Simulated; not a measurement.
# GaF: what the fields show

The calculation's input:

```
crystal:
  lattice:
    - [3.16592, 0.0, 0.0]
    - [0.0, 3.16592, 0.0]
    - [0.0, 0.0, 3.16592]
  atoms:
    - { symbol: Ga, position: [0.0, 0.0, 0.0] }
    - { symbol: F, position: [0.5, 0.5, 0.5] }
hamiltonian:
  xc: pbe
  pseudopotentials: { kind: paw_fr }
magnetization:
  noncollinear: true
  spin_orbit: true
kpoints:
  mp_grid: { grid: [8, 8, 8] }
  band_path:
    path:
      - [[0.0, 0.0, 0.0], [0.0, 0.5, 0.0], [0.5, 0.5, 0.0], [0.0, 0.0, 0.0], [0.5, 0.5, 0.5], [0.0, 0.5, 0.0]]
      - [[0.5, 0.5, 0.0], [0.5, 0.5, 0.5]]
    npoints: 14
scf:
  occupations: { method: fermi_dirac, width: 0.05 }
  n_extra_bands: 6
output:
  forces: true
  stress: true
  eigenvalues: true
  fatbands: false
  write_density: true
  write_potential: true
  elf: true
  volumetric_format: npy
```

Command:

```sh
dft run input.yaml --threads 2 --pin off --max-ram 5632MiB --backend cpu --events-out ev --progress --plain --runs-dir out
```

Below, planes, directions and counts refer to the conventional cell (a = 3.17 Å, b = 3.17 Å, c = 3.17 Å, α = 90.00°, β = 90.00°, γ = 90.00°).

Space group Pm-3m; a generated structure, not necessarily the stable one.

Level of theory: Kohn-Sham DFT of a periodic cell, PBE, spin-orbit coupling, built-in PAW.

Core electrons are frozen (PAW), and the valence fields are smoothed inside the atomic spheres.

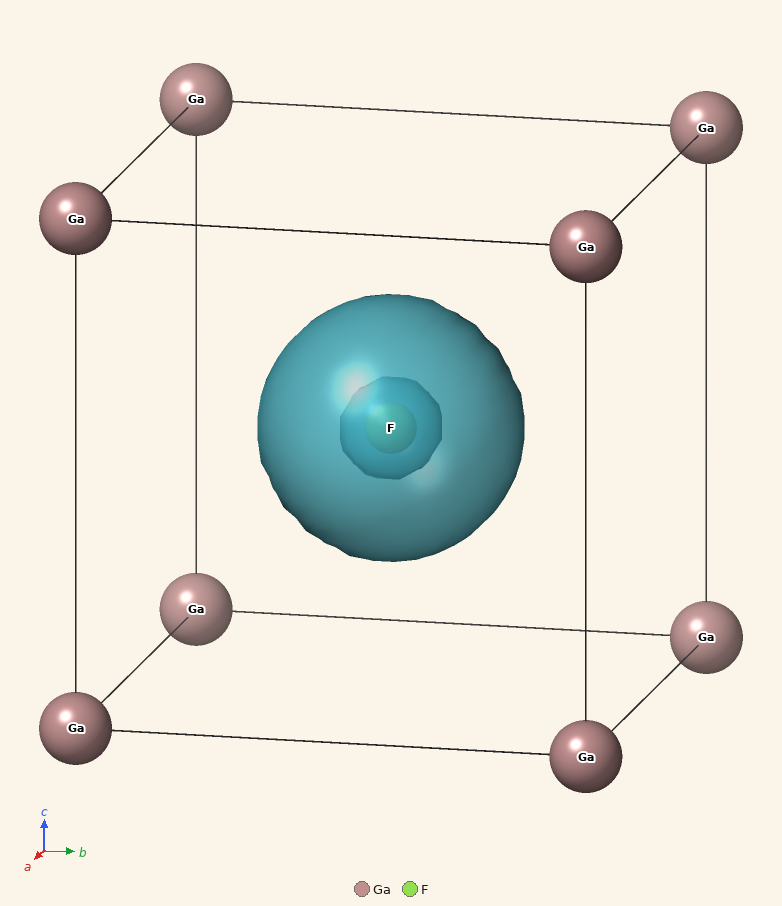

Figure 1. Isosurface of the electron localisation function at 0.7 (cyan), seen slightly off an axis. Only the valence region is drawn (cores and ρ < 0.01 e/Å³ removed).

Q: What do the ELF domains correspond to?

A: The surface consists of one region wrapped around F (its valence shell), counted in one cell of 2 atoms. Any copies at cell faces, edges or corners count once. Along the contacts the grid gives the following. Ga–F (2.74 Å): the ELF is about 0.10 at the midpoint; no localised pair shows between them.

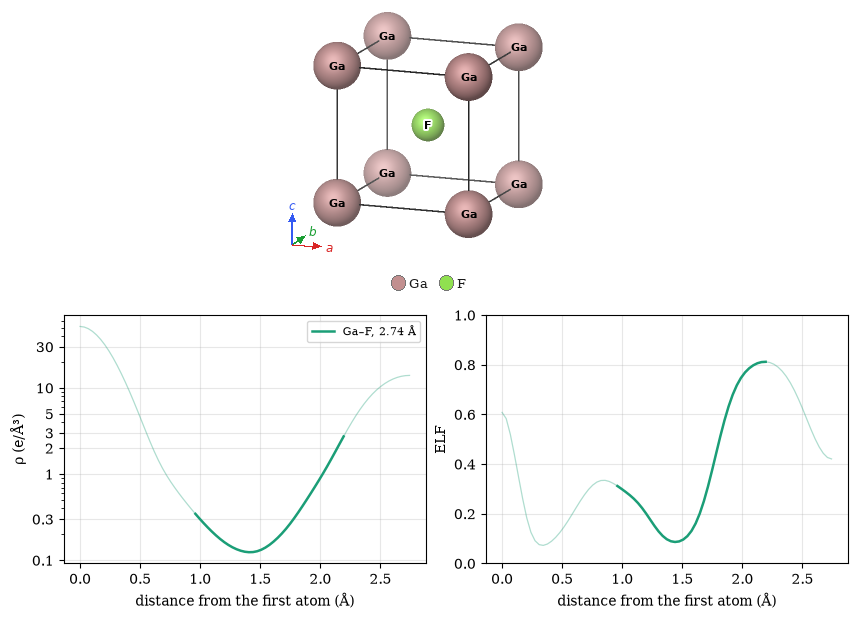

Figure 2. Valence electron density and ELF along straight lines between neighbouring atoms. Thin, pale parts lie inside the atomic spheres. The structure is drawn too.

Q: What can be read from the curves?

A: Ga–F (2.74 Å): the density is about 0.13 e/Å³ at the midpoint; the ELF is about 0.10 at the midpoint; no shared electron pair shows on this line.

Q: Does the calculation give a band gap?

A: It is gapped, with a Kohn–Sham gap of 0.34 eV on the k-point mesh (the band edges may lie off the mesh, which would make the gap smaller).

Timing: the PBE band structure with spin-orbit coupling behind this (2 atoms in its input) took 7.4 s of wall time on 2 threads of Arm Neoverse V2, with a peak memory of 0.4 GiB. The host was shared, and the program was a development build.
